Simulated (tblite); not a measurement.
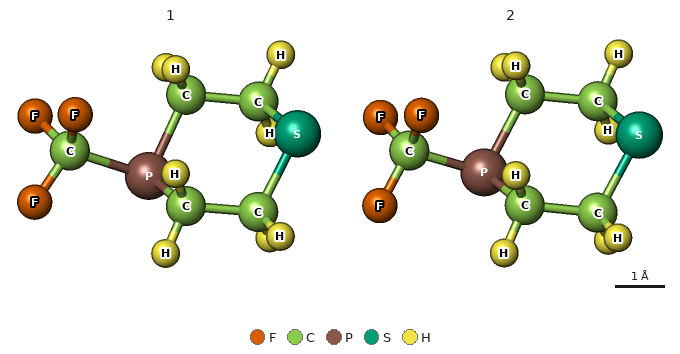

Two geometries of C₅H₈F₃PS, drawn at one scale. One is the start of a relaxation, the other its converged end. The picture is a ball-and-stick view, seen at a tilt.

Level of theory: GFN2-xTB geometry optimisation, gas phase in tblite 0.8.0. 

Q: Which geometry has the lower energy?

A: Structure 1 is the relaxed one. The P atom moves most after the best rigid fit: 0.16 Å. By element the largest moves are P 0.16 Å, F 0.14 Å, H 0.08 Å, S 0.06 Å, C 0.04 Å. Near-neighbour distances that change, for instance: C–P 1.753 → 1.891 Å, C–F 1.316 → 1.340 Å, C–P 1.840 → 1.860 Å, C–S 1.838 → 1.822 Å. Among the angles between lasting bonds that change: F–C–P 106.2° → 114.8°, F–C–F 113.0° → 106.5°, F–C–P 105.4° → 110.6°. Over 41 geometry steps the energy falls by 0.676 eV.
